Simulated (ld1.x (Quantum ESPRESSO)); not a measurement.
# Germanium: generating and testing an ultrasoft potential, part 2 of 2

Do these settings give a usable potential? It is generated, then checked for transferability, scattering, ghosts and hardness.

ld1.x (Quantum ESPRESSO) 7.5; PBE, scalar-relativistic. Earlier steps stand in the parts before.

## 3. Transferability test

Contents of Ge.test.in:

```
 &input
   title='Ge', zed=32., rel=1, dft='PBE', iswitch=2,
   config='[Ar] 3d10 4s2 4p1.5'
 /
 &test
   file_pseudo='Ge.UPF', nconf=8,
   configts(1)='3p6 3d10 4s2 4p1.5',
   configts(2)='3p6 3d10 4s2 4p2',
   configts(3)='3p6 3d10 4s2 4p1',
   configts(4)='3p6 3d10 4s2 4p0',
   configts(5)='3p6 3d9 4s2 4p2',
   configts(6)='3p6 3d10 4s1 4p0',
   configts(7)='3p6 3d10 4s2 4p2.3',
   configts(8)='3p6 3d9 4s2 4p3'
 /
```

Run with:

```
$ ld1.x < Ge.test.in > Ge.test.out
```

Ge.test.out, the pseudopotential blocks, each with the warnings that came before it:

```text
     ---------------------- Testing the pseudopotential ----------------------

     Ge
     scalar relativistic calculation

     atomic number is 32.00   valence charge is 20.00
     dft =PBE   lsd =0 sic =0 latt =0  beta=0.20 tr2=1.0E-14
     mesh =1207 r(mesh) = 100.41023 xmin = -7.00 dx = 0.01250

     n l     nl             e AE (Ry)        e PS (Ry)    De AE-PS (Ry)
     2 1     3P   1( 6.00)       -8.80936       -8.80928       -0.00008
     3 2     3D   1(10.00)       -2.46527       -2.46522       -0.00004
     1 0     4S   1( 2.00)       -1.14653       -1.14652       -0.00001
     3 1     4P   1( 1.50)       -0.54268       -0.54265       -0.00003

     eps = 3.3E-15  iter =  6

     Etot =   -4197.464058 Ry,   -2098.732029 Ha,  -57109.407861 eV
     Etotps =  -462.959674 Ry,    -231.479837 Ha,   -6298.887246 eV

     Ekin =     253.142911 Ry,     126.571456 Ha,    3444.184766 eV
     Encl =    -966.112404 Ry,    -483.056202 Ha,  -13144.628892 eV
     Ehrt =     388.234074 Ry,     194.117037 Ha,    5282.193677 eV
     Ecxc =     -50.317586 Ry,     -25.158793 Ha,    -684.605629 eV
     (Ecc =      -4.225494 Ry,      -2.112747 Ha,     -57.490770 eV)
     Epseu=     -87.906669 Ry,     -43.953335 Ha,   -1196.031168 eV

     ---------------------- End of pseudopotential test ----------------------

     ---------------------- Testing the pseudopotential ----------------------

     Ge
     scalar relativistic calculation

     atomic number is 32.00   valence charge is 20.00
     dft =PBE   lsd =0 sic =0 latt =0  beta=0.20 tr2=1.0E-14
     mesh =1207 r(mesh) = 100.41023 xmin = -7.00 dx = 0.01250

     n l     nl             e AE (Ry)        e PS (Ry)    De AE-PS (Ry)
     2 1     3P   1( 6.00)       -8.49795       -8.49719       -0.00076
     3 2     3D   1(10.00)       -2.15431       -2.15510        0.00079
     1 0     4S   1( 2.00)       -0.86222       -0.86228        0.00006
     3 1     4P   1( 2.00)       -0.28630       -0.28621       -0.00009

     eps = 8.6E-15  iter = 10

     Etot =   -4197.669992 Ry,   -2098.834996 Ha,  -57112.209742 eV
     Etotps =  -463.165601 Ry,    -231.582801 Ha,   -6301.689036 eV
     dEtot_ae =      -0.205934 Ry
     dEtot_ps =      -0.205928 Ry,   Delta E=      -0.000007 Ry

     Ekin =     254.033781 Ry,     127.016891 Ha,    3456.305671 eV
     Encl =    -972.322973 Ry,    -486.161487 Ha,  -13229.127987 eV
     Ehrt =     394.288372 Ry,     197.144186 Ha,    5364.566586 eV
     Ecxc =     -50.525464 Ry,     -25.262732 Ha,    -687.433963 eV
     (Ecc =      -4.225494 Ry,      -2.112747 Ha,     -57.490770 eV)
     Epseu=     -88.639317 Ry,     -44.319658 Ha,   -1205.999343 eV

     ---------------------- End of pseudopotential test ----------------------

     ---------------------- Testing the pseudopotential ----------------------

     Ge
     scalar relativistic calculation

     atomic number is 32.00   valence charge is 20.00
     dft =PBE   lsd =0 sic =0 latt =0  beta=0.20 tr2=1.0E-14
     mesh =1207 r(mesh) = 100.41023 xmin = -7.00 dx = 0.01250

     n l     nl             e AE (Ry)        e PS (Ry)    De AE-PS (Ry)
     2 1     3P   1( 6.00)       -9.16139       -9.16253        0.00115
     3 2     3D   1(10.00)       -2.81637       -2.81509       -0.00127
     1 0     4S   1( 2.00)       -1.45956       -1.45956       -0.00001
     3 1     4P   1( 1.00)       -0.82628       -0.82652        0.00024

     eps = 2.7E-15  iter =  9

     Etot =   -4197.122869 Ry,   -2098.561434 Ha,  -57104.765750 eV
     Etotps =  -462.618398 Ry,    -231.309199 Ha,   -6294.243960 eV
     dEtot_ae =       0.341189 Ry
     dEtot_ps =       0.341275 Ry,   Delta E=      -0.000086 Ry

     Ekin =     251.779887 Ry,     125.889943 Ha,    3425.639874 eV
     Encl =    -959.096806 Ry,    -479.548403 Ha,  -13049.176819 eV
     Ehrt =     381.562629 Ry,     190.781315 Ha,    5191.424038 eV
     Ecxc =     -50.082487 Ry,     -25.041244 Ha,    -681.406952 eV
     (Ecc =      -4.225494 Ry,      -2.112747 Ha,     -57.490770 eV)
     Epseu=     -86.781621 Ry,     -43.390810 Ha,   -1180.724100 eV

     ---------------------- End of pseudopotential test ----------------------

     ---------------------- Testing the pseudopotential ----------------------

     Ge
     scalar relativistic calculation

     atomic number is 32.00   valence charge is 20.00
     dft =PBE   lsd =0 sic =0 latt =0  beta=0.20 tr2=1.0E-14
     mesh =1207 r(mesh) = 100.41023 xmin = -7.00 dx = 0.01250

     n l     nl             e AE (Ry)        e PS (Ry)    De AE-PS (Ry)
     2 1     3P   1( 6.00)       -9.96437       -9.97053        0.00616  !
     3 2     3D   1(10.00)       -3.61570       -3.61106       -0.00464
     1 0     4S   1( 2.00)       -2.14976       -2.15028        0.00052
     3 1     4P   1( 0.00)       -1.45571       -1.45774        0.00203

     eps = 3.2E-15  iter = 11

     Etot =   -4195.988126 Ry,   -2097.994063 Ha,  -57089.326796 eV
     Etotps =  -461.482548 Ry,    -230.741274 Ha,   -6278.789927 eV
     dEtot_ae =       1.475931 Ry
     dEtot_ps =       1.477126 Ry,   Delta E=      -0.001195 Ry

     Ekin =     247.415949 Ry,     123.707974 Ha,    3366.265470 eV
     Encl =    -943.097682 Ry,    -471.548841 Ha,  -12831.497652 eV
     Ehrt =     366.901366 Ry,     183.450683 Ha,    4991.947389 eV
     Ecxc =     -49.559713 Ry,     -24.779856 Ha,    -674.294241 eV
     (Ecc =      -4.225494 Ry,      -2.112747 Ha,     -57.490770 eV)
     Epseu=     -83.142467 Ry,     -41.571234 Ha,   -1131.210892 eV

     ---------------------- End of pseudopotential test ----------------------

     Warning: n=3, l=2 expected 0 nodes, found 1
     ---------------------- Testing the pseudopotential ----------------------

     Ge
     scalar relativistic calculation

     atomic number is 32.00   valence charge is 20.00
     dft =PBE   lsd =0 sic =0 latt =0  beta=0.20 tr2=1.0E-14
     mesh =1207 r(mesh) = 100.41023 xmin = -7.00 dx = 0.01250

     n l     nl             e AE (Ry)        e PS (Ry)    De AE-PS (Ry)
     2 1     3P   1( 6.00)       -9.96991       -9.96472       -0.00518  !
     3 2     3D   1( 9.00)       -3.58009       -3.61382        0.03373  !
     1 0     4S   1( 2.00)       -1.67091       -1.66793       -0.00298
     3 1     4P   1( 2.00)       -0.96867       -0.96580       -0.00287

     eps = 3.3E-15  iter = 15

     Etot =   -4194.826643 Ry,   -2097.413321 Ha,  -57073.524006 eV
     Etotps =  -460.305757 Ry,    -230.152878 Ha,   -6262.778871 eV
     dEtot_ae =       2.637415 Ry
     dEtot_ps =       2.653917 Ry,   Delta E=      -0.016502 Ry

     Ekin =     252.194363 Ry,     126.097182 Ha,    3431.279113 eV
     Encl =    -940.723316 Ry,    -470.361658 Ha,  -12799.192750 eV
     Ehrt =     368.227474 Ry,     184.113737 Ha,    5009.990017 eV
     Ecxc =     -48.888584 Ry,     -24.444292 Ha,    -665.163072 eV
     (Ecc =      -4.225494 Ry,      -2.112747 Ha,     -57.490770 eV)
     Epseu=     -91.115695 Ry,     -45.557847 Ha,   -1239.692180 eV

     ---------------------- End of pseudopotential test ----------------------

     ---------------------- Testing the pseudopotential ----------------------

     Ge
     scalar relativistic calculation

     atomic number is 32.00   valence charge is 20.00
     dft =PBE   lsd =0 sic =0 latt =0  beta=0.20 tr2=1.0E-14
     mesh =1207 r(mesh) = 100.41023 xmin = -7.00 dx = 0.01250

     n l     nl             e AE (Ry)        e PS (Ry)    De AE-PS (Ry)
     2 1     3P   1( 6.00)      -10.99652      -11.00173        0.00521  !
     3 2     3D   1(10.00)       -4.63739       -4.62935       -0.00804  !
     1 0     4S   1( 1.00)       -2.97339       -2.97471        0.00131
     3 1     4P   1( 0.00)       -2.20993       -2.21340        0.00347

     eps = 3.8E-15  iter =  9

     Etot =   -4193.431031 Ry,   -2096.715516 Ha,  -57054.535744 eV
     Etotps =  -458.924311 Ry,    -229.462156 Ha,   -6243.983345 eV
     dEtot_ae =       4.033026 Ry
     dEtot_ps =       4.035362 Ry,   Delta E=      -0.002336 Ry

     Ekin =     248.038742 Ry,     124.019371 Ha,    3374.739002 eV
     Encl =    -922.526704 Ry,    -461.263352 Ha,  -12551.615229 eV
     Ehrt =     349.095451 Ry,     174.547725 Ha,    4749.685573 eV
     Ecxc =     -48.908966 Ry,     -24.454483 Ha,    -665.440381 eV
     (Ecc =      -4.225494 Ry,      -2.112747 Ha,     -57.490770 eV)
     Epseu=     -84.622834 Ry,     -42.311417 Ha,   -1151.352310 eV

     ---------------------- End of pseudopotential test ----------------------

     ---------------------- Testing the pseudopotential ----------------------

     Ge
     scalar relativistic calculation

     atomic number is 32.00   valence charge is 20.00
     dft =PBE   lsd =0 sic =0 latt =0  beta=0.20 tr2=1.0E-14
     mesh =1207 r(mesh) = 100.41023 xmin = -7.00 dx = 0.01250

     n l     nl             e AE (Ry)        e PS (Ry)    De AE-PS (Ry)
     2 1     3P   1( 6.00)       -8.33493       -8.33396       -0.00097
     3 2     3D   1(10.00)       -1.99138       -1.99246        0.00108
     1 0     4S   1( 2.00)       -0.70960       -0.70971        0.00011
     3 1     4P   1( 2.30)       -0.14906       -0.14899       -0.00007

     eps = 5.7E-15  iter = 12

     Etot =   -4197.734933 Ry,   -2098.867466 Ha,  -57113.093307 eV
     Etotps =  -463.230528 Ry,    -231.615264 Ha,   -6302.572408 eV
     dEtot_ae =      -0.270875 Ry
     dEtot_ps =      -0.270854 Ry,   Delta E=      -0.000021 Ry

     Ekin =     254.357296 Ry,     127.178648 Ha,    3460.707318 eV
     Encl =    -975.576895 Ry,    -487.788448 Ha,  -13273.399855 eV
     Ehrt =     397.526944 Ry,     198.763472 Ha,    5408.629604 eV
     Ecxc =     -50.632406 Ry,     -25.316203 Ha,    -688.888975 eV
     (Ecc =      -4.225494 Ry,      -2.112747 Ha,     -57.490770 eV)
     Epseu=     -88.905467 Ry,     -44.452733 Ha,   -1209.620499 eV

     ---------------------- End of pseudopotential test ----------------------

     ---------------------- Testing the pseudopotential ----------------------

     Ge
     scalar relativistic calculation

     atomic number is 32.00   valence charge is 20.00
     dft =PBE   lsd =0 sic =0 latt =0  beta=0.20 tr2=1.0E-14
     mesh =1207 r(mesh) = 100.41023 xmin = -7.00 dx = 0.01250

     n l     nl             e AE (Ry)        e PS (Ry)    De AE-PS (Ry)
     2 1     3P   1( 6.00)       -9.26362       -9.25882       -0.00480
     3 2     3D   1( 9.00)       -2.87521       -2.91291        0.03770  !
     1 0     4S   1( 2.00)       -1.03148       -1.03058       -0.00090
     3 1     4P   1( 3.00)       -0.37973       -0.37870       -0.00104

     eps = 6.2E-15  iter = 18

     Etot =   -4195.492471 Ry,   -2097.746235 Ha,  -57082.583060 eV
     Etotps =  -460.969721 Ry,    -230.484860 Ha,   -6271.812562 eV
     dEtot_ae =       1.971587 Ry
     dEtot_ps =       1.989953 Ry,   Delta E=      -0.018366 Ry

     Ekin =     254.542076 Ry,     127.271038 Ha,    3463.221372 eV
     Encl =    -954.784821 Ry,    -477.392411 Ha,  -12990.509275 eV
     Ehrt =     381.664266 Ry,     190.832133 Ha,    5192.806882 eV
     Ecxc =     -49.402193 Ry,     -24.701096 Ha,    -672.151073 eV
     (Ecc =      -4.225494 Ry,      -2.112747 Ha,     -57.490770 eV)
     Epseu=     -92.989049 Ry,     -46.494525 Ha,   -1265.180469 eV

     ---------------------- End of pseudopotential test ----------------------
```

Energies count from the reference configuration 3p6 3d10 4s2 4p1.5; the error is all-electron less pseudo. A star marks tests that logged a warning.

```csv
valence configuration,charge,ΔE all-electron (eV),error AE − PS (meV)
3p6 3d10 4s2 4p2,0,-2.802,-0.1
3p6 3d10 4s2 4p1,+1,4.642,-1.2
3p6 3d10 4s2 4p0,+2,20.081,-16
3p6 3d9 4s2 4p2 *,+1,35.884,-225
3p6 3d10 4s1 4p0,+3,54.872,-32
3p6 3d10 4s2 4p2.3,-0.3,-3.685,-0.3
3p6 3d9 4s2 4p3,0,26.825,-250
```

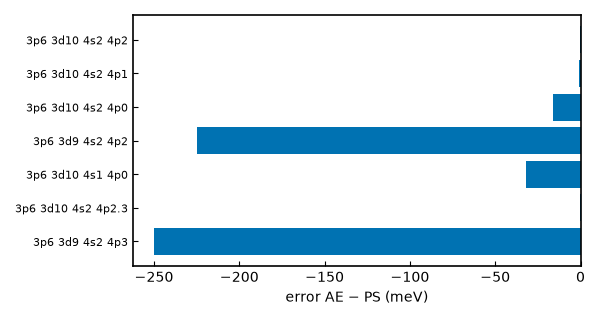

Error of the potential in each test configuration.

## 4. Logarithmic derivatives

Taken from the files of the generation run. The phase is arctan(r·u′/u) with u = r·R, unwrapped, with energies in Ry. A pole is an energy at which the radial function vanishes at the test radius. The pseudo phase is shifted by a multiple of π to meet the all-electron one at the reference energy. Levels narrower than the energy grid can be missing from the poles. Where the grid stepped over a known ghost or core level, its pole and its step of π were put in at the level's energy. The last column is the largest difference on the grid between −1 and +1 Ry.

```tsv
channel	radius (bohr)	reference (Ry)	poles AE	poles PS	window around the reference with phases within 0.05 rad (Ry)	largest difference near zero (rad)
s	2.04	-1.15	1.52	-1.53, 1.52	above -1.5	0.000
p	2.04	-0.54	-8.79, 3.03	-8.79, 3.02	the whole range	0.000
d	2.04	-2.47	-2.37	-2.37	the whole range	0.000
```

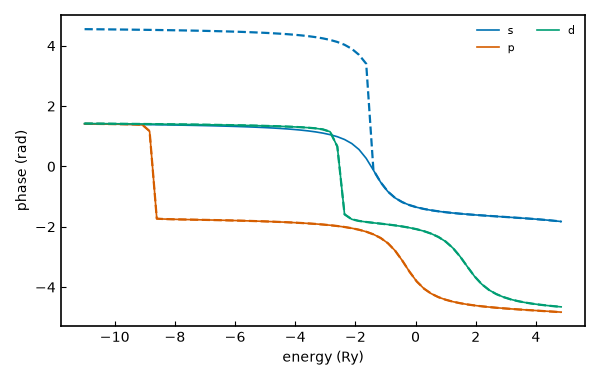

All-electron (solid) and pseudo (dashed) phases against energy.

## 5. Cutoff and ghost test in a Bessel basis

This step uses the generator's waves and projectors in a separate script. Basis: spherical Bessel functions vanishing at 20 bohr, q² up to the cutoff; potential fixed at the reference.

All-electron valence levels (Ry): 4s -1.1465, 3p -8.8094, 4p -0.5427, 3d -2.4653. The lowest levels of each channel (Ry) by cutoff; the last column sums, over occupied levels, occupation times the distance from the level at 400 Ry. A positive value at high cutoff is not a bound level.

| cutoff (Ry) | s #1 | s #2 | p #1 | p #2 | d #1 | f #1 | Σ f·Δε (mRy) |
| --- | --- | --- | --- | --- | --- | --- | --- |
| 8 | -1.1455 | -0.1709 | -3.7130 | -0.2351 | -0.0762 | 0.0324 | 54931.4 |
| 18 | -1.1464 | -0.1713 | -7.2458 | -0.3718 | -0.0983 | 0.0324 | 33306.4 |
| 35 | -1.1465 | -0.3694 | -8.6252 | -0.4502 | -0.1593 | 0.0324 | 24302.7 |
| 55 | -1.3919 | -1.1465 | -8.7917 | -0.4785 | -0.4069 | 0.0324 | 20784.8 |
| 90 | -1.5256 | -1.1465 | -8.8080 | -0.5285 | -1.3628 | 0.0324 | 11053.1 |
| 140 | -1.5294 | -1.1465 | -8.8092 | -0.5420 | -2.2806 | 0.0324 | 1847.3 |
| 230 | -1.5295 | -1.1465 | -8.8094 | -0.5426 | -2.4629 | 0.0324 | 22.9 |
| 400 | -1.5295 | -1.1465 | -8.8094 | -0.5427 | -2.4652 | 0.0324 | 0.0 |

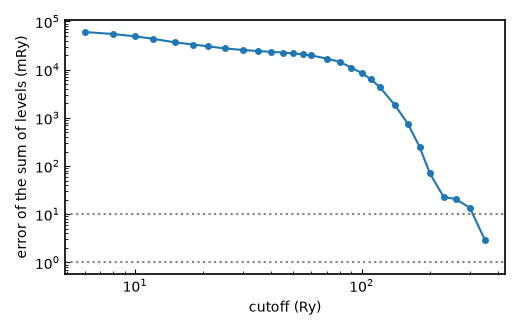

Occupation-weighted error of the valence levels against the cutoff; the dotted lines mark 10 and 1 mRy.

The sum stays within 10 mRy only somewhere over 300 Ry and within 1 mRy only somewhere over 300 Ry. The sum leaves out empty levels, which can need more. Ghost test: ghost state, bound below the all-electron valence or empty levels of the same l: s at -20.8 eV.

## 6. Outcome

The summary covers parts 1 to 2.

| quantity | value |
| --- | --- |
| cutoffs for 10 and 1 mRy, occupied levels | over 300 Ry and over 300 Ry |
| bound ghosts | s at -20.81 eV |
| largest test error (AE − PS) | -250 meV, for 3p6 3d9 4s2 4p3 |
| largest phase difference near zero energy, channels read | 0.000 rad |
| lowest eigenvalue of the overlap (Bessel basis) | 0.128 (p) |
| density cutoff estimated by the generator | 1015 Ry |

In words: It has a bound ghost (s), a state that the atom doesn't have, and that rules the file out. By total energies transferability is poor: the largest error is 250 meV on 26.8 eV, for 3p6 3d9 4s2 4p3. By its cutoff, over 300 Ry for the looser tolerance, it is very hard. The slowest occupied level is 3d: taken alone it needs over 300 Ry to come within 1 mRy, against 120 Ry for 4p. Near zero energy the phases of the channels with partial waves agree within 0.001 rad. The pseudo curves have a pole with no partner nearby in the atom's: s at -1.53 Ry. These are tests on the free atom; a crystal test is still owed.

Timing: the run behind this needed 1.6 s (wall time) on one thread of Arm Neoverse V2. The machine was shared with other jobs.
